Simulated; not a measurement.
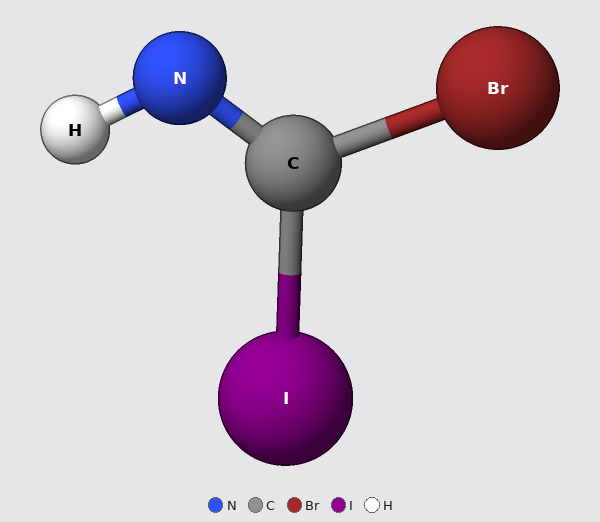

The picture shows the input geometry.

Input:

```yaml
crystal:
  periodic: [false, false, false]
  atoms:
    - {symbol: N, position_ang: [0.933927, -0.030322, 0.623533]}
    - {symbol: C, position_ang: [-0.086770, 0.208092, -0.034122]}
    - {symbol: Br, position_ang: [-0.750351, 1.973407, -0.166558]}
    - {symbol: I, position_ang: [-1.253251, -1.215147, -1.095688]}
    - {symbol: H, position_ang: [1.206346, -1.009730, 0.631335]}
basis:
  gaussian: {orbitals: def2-SVP}
hamiltonian: {xc: {name: r2SCAN}, dispersion: d3bjatm}
md: {timestep: 1 fs, n_steps: 20, ensemble: nvt_nose_hoover, temperature: 500, initial_velocities: maxwell_boltzmann, seed: 535}
```

Command:

```sh
dft run in.yaml --threads 2 --pin off --events-out ev --progress --plain --max-ram 4352MiB
```

What the program printed (its end):

```
mean field -80680.68744012 eV, -2964.9605760902 hartree, gradient 1.6e-5 eV, S^2 0.000000; 1 other end points of the search recorded, 0 dependent functions left out
the calculation of the forces begins
reference -80680.68744696 eV, -2964.9605763417 hartree; 37, 37 occupied and 54, 54 virtual orbitals, 1049 factors
md step    20: t =    20.00 fs  T =   295.9 K  F+E_penalty+E_count = -80680.72765715 eV  E_kin = 0.114759 eV  conserved = -80680.61381182 eV  (29 SCF iters)
Total energy: -80680.72766400 eV, -2964.9620542906 hartree
Atom 0 at     1.040676     0.039574     0.705755 Å, force    -0.791795     0.964756    -0.296463 eV/Å
Atom 1 at     0.010738     0.278738     0.051227 Å, force    -0.245104    -0.727351    -0.356737 eV/Å
Atom 2 at    -0.750519     1.976284    -0.166283 Å, force     0.131470     0.281254     0.133842 eV/Å
Atom 3 at    -1.275076    -1.232062    -1.113961 Å, force     0.628551     0.372973     0.523434 eV/Å
Atom 4 at     1.322137    -0.921280     0.750514 Å, force     0.276878    -0.891632    -0.004076 eV/Å
Dipole moment:     0.073453    -0.114599     0.036681 e Å
```

The run converged.

Time and hardware: the run behind this (5 atoms in its input) took 41 s of wall time on 2 threads of Intel Xeon Platinum 8488C. The host was shared, and the program was a development build.
